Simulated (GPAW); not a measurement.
# 1T-TiSe2 monolayer: work function by functional and basis, part 2 of 3

Aim: the work function of both faces of 1T-TiSe2 monolayer, and its spread over functionals and bases.

GPAW 26.7.0; GPAW, PAW setups; layer in a repeated cell with vacuum, relaxation of atoms and in-plane cell (the session's first sound run).

So far, upper work function (eV): step 3 (plane waves, PBE) 5.38; step 4 (GPAW, PAW setups) 5.57; step 5 (RPBE) 5.28.

### Step 6. Self-consistent run: xc = "LDA"

Level of this step: GPAW, PAW setups; slab in vacuum (GPAW).

The same geometry under LDA, to see how far the functional moves the levels against the vacuum.

Input file run.py:

```python
import json
import numpy as np
from ase import Atoms
from gpaw import GPAW, PW

slab = Atoms(
    ['Se', 'Ti', 'Se'],
    positions=[
        [1.76850, 1.02105, 8.00000],
        [0.00000, -0.00000, 9.55168],
        [-0.00000, 2.04209, 11.10336]],
    cell=[[3.53701, -0.0, 0.0], [-1.7685, 3.06314, 0.0], [0.0, 0.0, 19.1034]],
    pbc=[True, True, False])

slab.calc = GPAW(mode=PW(400), xc='LDA', kpts={'size': (9, 9, 1), 'gamma': True},
                 occupations={'name': 'fermi-dirac', 'width': 0.05}, nbands='160%',
                 convergence={'density': 1e-05}, maxiter=200,
                 poissonsolver={'dipolelayer': 'xy'},
                 symmetry={'tolerance': 1e-3}, txt='slab.txt')
result = {}
energy = slab.get_potential_energy()
fermi = slab.calc.get_fermi_level()
v = slab.calc.get_electrostatic_potential().mean((0, 1)) - fermi
n = slab.calc.get_pseudo_density().mean((0, 1))
L = slab.cell[2, 2]
z = np.arange(len(v)) * L / len(v)
low, high = slab.positions[:, 2].min(), slab.positions[:, 2].max()
below, above = np.interp([low - 5.8, high + 5.8], z, v)
slopes = [np.interp(x, z, np.gradient(v, z)) for x in (low - 5.8, high + 5.8)]
eps = np.array([[slab.calc.get_eigenvalues(k, s) for k in range(len(slab.calc.get_ibz_k_points()))]
                for s in range(slab.calc.get_number_of_spins())]) - fermi
top, bottom = eps[eps < 0].max(), eps[eps > 0].min()
dipole = slab.get_dipole_moment()[2]
print(f'energy {energy:.4f} eV, Fermi level {fermi:.4f} eV, dipole {dipole:.5f} e A')
print(f'potential 5.8 A off the faces, from the Fermi level: lower {below:.4f} eV, upper {above:.4f} eV')
print(f'slope of the potential there: lower {slopes[0]:.5f}, upper {slopes[1]:.5f} eV/A')
print(f'nearest levels on the mesh: {top:.4f} and {bottom:.4f} eV')
print('magnetic moment', round(slab.get_magnetic_moment(), 3))
result.update(energy=energy, fermi=fermi, dipole=dipole, below=below, above=above, slopes=slopes, edges=[top, bottom],
              z=z.tolist(), v=v.tolist(), n=n.tolist(), positions=slab.positions.tolist(),
              forces=slab.get_forces(apply_constraint=False).tolist(), moments=slab.get_magnetic_moments().tolist())
json.dump(result, open('result.json', 'w'))
```

Started as:

```bash
$ OMP_NUM_THREADS=1 OPENBLAS_NUM_THREADS=1 python run.py
```

Output:

```text
energy -18.8963 eV, Fermi level -2.0257 eV, dipole -0.00027 e A
potential 5.8 A off the faces, from the Fermi level: lower 5.6643 eV, upper 5.6714 eV
slope of the potential there: lower -0.00007, upper 0.00007 eV/A
nearest levels on the mesh: -0.1474 and 0.0327 eV
magnetic moment 0.0
```

Elapsed: 17 s, on 1 thread of Arm Neoverse V2, shared host; peak memory 0.18 GiB.

This step gave:

* dipole along the normal: -2.74e-4 e·Å
* levels nearest the Fermi level on the mesh: -0.1474, 0.03272 eV from the Fermi level
* upper work function: 5.671 eV
* lower work function: 5.664 eV

Table of electrostatic potential energy of an electron (without an applied field's), less the Fermi level, planar mean by z:

```
z (Å)  electrostatic potential energy of an electron (without an applied field's), less the Fermi level, planar mean (eV)
    0                                                                                                                5.67
    2                                                                                                                5.66
    4                                                                                                                5.66
    6                                                                                                                5.55
    8                                                                                                               -16.6
   10                                                                                                               -7.04
   12                                                                                                                2.47
   14                                                                                                                5.66
   16                                                                                                                5.67
   18                                                                                                                5.67
```

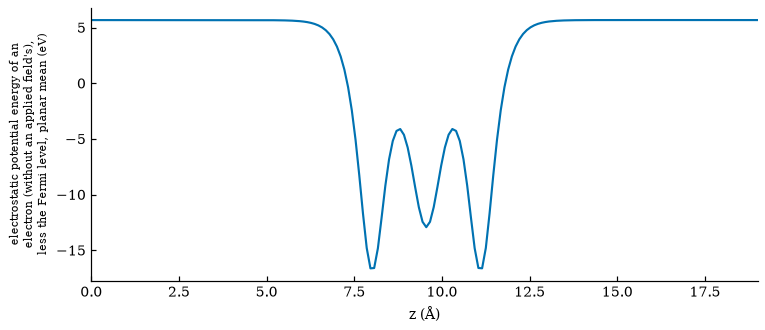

Electrostatic potential energy of an electron (without an applied field's), less the Fermi level, planar mean, plotted against z.

The upper face's work function is 5.671 eV, against 5.383 eV in the first plane-wave PBE run at this geometry.

### Step 7. Self-consistent run: xc = "vdW-DF2"

The same geometry under vdW-DF2, to see how far the functional moves the levels against the vacuum (the van der Waals functionals take revPBE setups).

run.py: that of step 6 with these lines changed.

```diff
@@ -14,3 +14,3 @@
 
-slab.calc = GPAW(mode=PW(400), xc='LDA', kpts={'size': (9, 9, 1), 'gamma': True},
+slab.calc = GPAW(mode=PW(400), xc='vdW-DF2', kpts={'size': (9, 9, 1), 'gamma': True},
                  occupations={'name': 'fermi-dirac', 'width': 0.05}, nbands='160%',
```

Output:

```text
energy -189.4585 eV, Fermi level -1.9091 eV, dipole -0.00028 e A
potential 5.8 A off the faces, from the Fermi level: lower 5.6736 eV, upper 5.6807 eV
slope of the potential there: lower -0.00015, upper 0.00015 eV/A
nearest levels on the mesh: -0.2321 and 0.0410 eV
magnetic moment 0.0
```

Elapsed: 29 s, on 1 thread; peak memory 0.34 GiB.

Numbers from this step:

```yaml
dipole_along_the_normal: -2.76e-4 e·Å
levels_nearest_the_fermi_level_on_the_mesh: -0.2321, 0.04095 eV from the Fermi level
upper_work_function: 5.681 eV
lower_work_function: 5.674 eV
```

The electrostatic potential energy of an electron (without an applied field's), less the Fermi level, planar mean by z:

```
z (Å)  electrostatic potential energy of an electron (without an applied field's), less the Fermi level, planar mean (eV)
    0                                                                                                                5.68
    1                                                                                                                5.67
    2                                                                                                                5.67
    3                                                                                                                5.67
    4                                                                                                                5.67
    5                                                                                                                5.66
    6                                                                                                                5.53
    7                                                                                                                3.13
    8                                                                                                               -17.0
    9                                                                                                               -6.07
   10                                                                                                               -7.57
   11                                                                                                               -16.4
   12                                                                                                                2.26
   13                                                                                                                5.48
   14                                                                                                                5.67
   15                                                                                                                5.68
   16                                                                                                                5.68
   17                                                                                                                5.68
   18                                                                                                                5.68
```

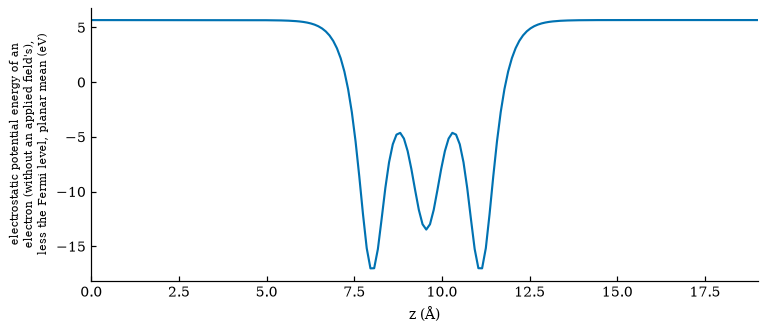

Electrostatic potential energy of an electron (without an applied field's), less the Fermi level, planar mean against z.

The upper face's work function is 5.681 eV, against 5.383 eV in the first plane-wave PBE run at this geometry.

### Step 8. Self-consistent run: xc = "revPBE"

The same geometry under revPBE, to see how far the functional moves the levels against the vacuum.

run.py: that of step 7 with these lines changed.

```diff
@@ -14,3 +14,3 @@
 
-slab.calc = GPAW(mode=PW(400), xc='vdW-DF2', kpts={'size': (9, 9, 1), 'gamma': True},
+slab.calc = GPAW(mode=PW(400), xc='revPBE', kpts={'size': (9, 9, 1), 'gamma': True},
                  occupations={'name': 'fermi-dirac', 'width': 0.05}, nbands='160%',
```

Output:

```text
energy -16.0774 eV, Fermi level -1.6265 eV, dipole -0.00028 e A
potential 5.8 A off the faces, from the Fermi level: lower 5.2716 eV, upper 5.2787 eV
slope of the potential there: lower -0.00007, upper 0.00007 eV/A
nearest levels on the mesh: -0.1949 and 0.0378 eV
magnetic moment 0.0
```

Run time: 18 s. Hardware: 1 thread; peak memory 0.19 GiB.

Numbers from this step:

- levels nearest the Fermi level on the mesh: -0.1949, 0.03785 eV from the Fermi level
- upper work function: 5.279 eV
- lower work function: 5.272 eV

Table of electrostatic potential energy of an electron (without an applied field's), less the Fermi level, planar mean by z:

```
z (Å)  electrostatic potential energy of an electron (without an applied field's), less the Fermi level, planar mean (eV)
    0                                                                                                                5.28
    1                                                                                                                5.27
    2                                                                                                                5.27
    3                                                                                                                5.27
    4                                                                                                                5.27
    5                                                                                                                5.27
    6                                                                                                                5.16
    7                                                                                                                2.94
    8                                                                                                               -17.0
    9                                                                                                               -6.00
   10                                                                                                               -7.50
   11                                                                                                               -16.4
   12                                                                                                                2.10
   13                                                                                                                5.12
   14                                                                                                                5.27
   15                                                                                                                5.28
   16                                                                                                                5.28
   17                                                                                                                5.28
   18                                                                                                                5.28
```

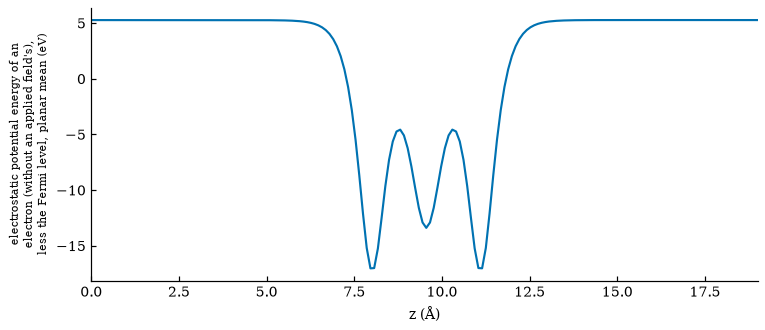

Electrostatic potential energy of an electron (without an applied field's), less the Fermi level, planar mean against z.

The upper face's work function is 5.279 eV, against 5.383 eV in the first plane-wave PBE run at this geometry.

### Step 9. Real-space grid: mode = "fd"

A real-space grid is a second complete basis, so it checks the plane-wave result.

run.py: that of step 8 with these lines changed.

```diff
@@ -3,3 +3,3 @@
 from ase import Atoms
-from gpaw import GPAW, PW
+from gpaw import GPAW
 
@@ -14,3 +14,3 @@
 
-slab.calc = GPAW(mode=PW(400), xc='revPBE', kpts={'size': (9, 9, 1), 'gamma': True},
+slab.calc = GPAW(mode='fd', h=0.18, xc='PBE', kpts={'size': (9, 9, 1), 'gamma': True},
                  occupations={'name': 'fermi-dirac', 'width': 0.05}, nbands='160%',
```

Output:

```text
energy -16.9825 eV, Fermi level -5.3805 eV, dipole -0.00042 e A
potential 5.8 A off the faces, from the Fermi level: lower 5.3770 eV, upper 5.3841 eV
slope of the potential there: lower -0.00001, upper 0.00001 eV/A
nearest levels on the mesh: -0.1797 and 0.0367 eV
magnetic moment 0.0
```

It took 42 s on 1 thread; peak memory 0.34 GiB.

This step gave:

```
dipole along the normal                    : -4.17e-4 e·Å
levels nearest the Fermi level on the mesh : -0.1797, 0.03674 eV from the Fermi level
upper work function                        : 5.384 eV
lower work function                        : 5.377 eV
```

Table of electrostatic potential energy of an electron (without an applied field's), less the Fermi level, planar mean by z:

```
z (Å)  electrostatic potential energy of an electron (without an applied field's), less the Fermi level, planar mean (eV)
    0                                                                                                                5.38
    1                                                                                                                5.38
    2                                                                                                                5.38
    3                                                                                                                5.38
    4                                                                                                                5.38
    5                                                                                                                5.37
    6                                                                                                                5.26
    7                                                                                                                3.02
    8                                                                                                               -17.0
    9                                                                                                               -5.89
   10                                                                                                               -7.37
   11                                                                                                               -16.3
   12                                                                                                                2.17
   13                                                                                                                5.23
   14                                                                                                                5.38
   15                                                                                                                5.38
   16                                                                                                                5.38
   17                                                                                                                5.38
   18                                                                                                                5.38
   19                                                                                                                5.38
```

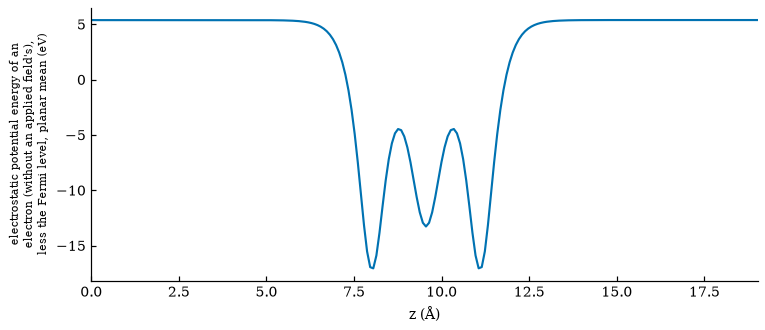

Electrostatic potential energy of an electron (without an applied field's), less the Fermi level, planar mean against z.

The upper face's work function is 5.384 eV, against 5.383 eV in the first plane-wave PBE run at this geometry.

(Continued in part 3 of 3.)

[Logs are printed without paths, hosts, clocks, repeated set-up lines and the standing remarks that a program may print on its own settings, such as how far it seeks lower states.]

[Hosts, paths, dates, database ids (printed as entryN), source tags and the programs' standing remarks are cut or masked in the printed files.]
